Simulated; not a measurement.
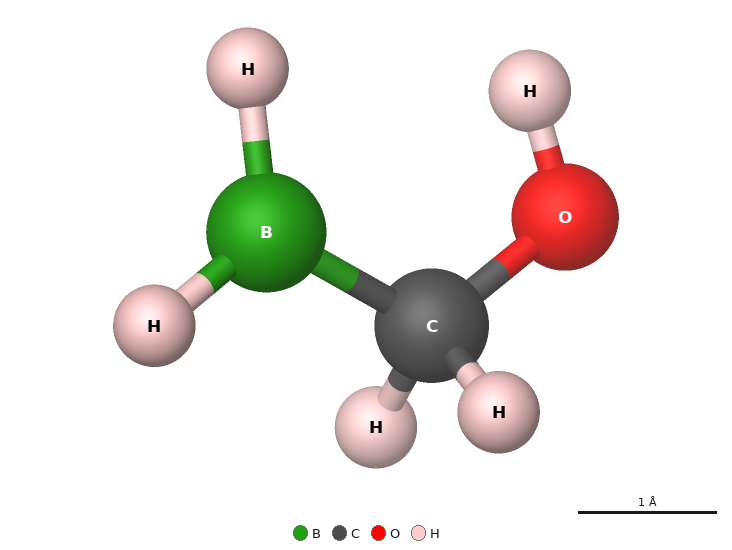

Ball-and-stick drawing of a structure. Every bond is drawn as one stick, whatever its order.

The geometry was computed by an optimisation with PBE0-D4/def2-TZVP. No frequency run is at hand to confirm it as a minimum.

Give the formula.

Answer. CH5BO, 8 atoms: 1 carbon, 5 hydrogen, 1 boron and 1 oxygen.

Which point group does it belong to?

Answer. Cs.

Count the bonded pairs by element.

Answer. 2 B–H, 2 C–H, 1 C–B, 1 C–O, 1 O–H. Sticks follow a distance rule.

How many sets of symmetry-equivalent atoms are there?

Answer. 7: 1 B, 1 C, 1 O, 1 H, 1 H, 2 H, 1 H.

Timing: the PBE0-D4/def2-TZVP run behind this (8 atoms in its input) needed 23 s on 2 threads of Intel Xeon 6975P-C. The host was shared, and the program was a development build.
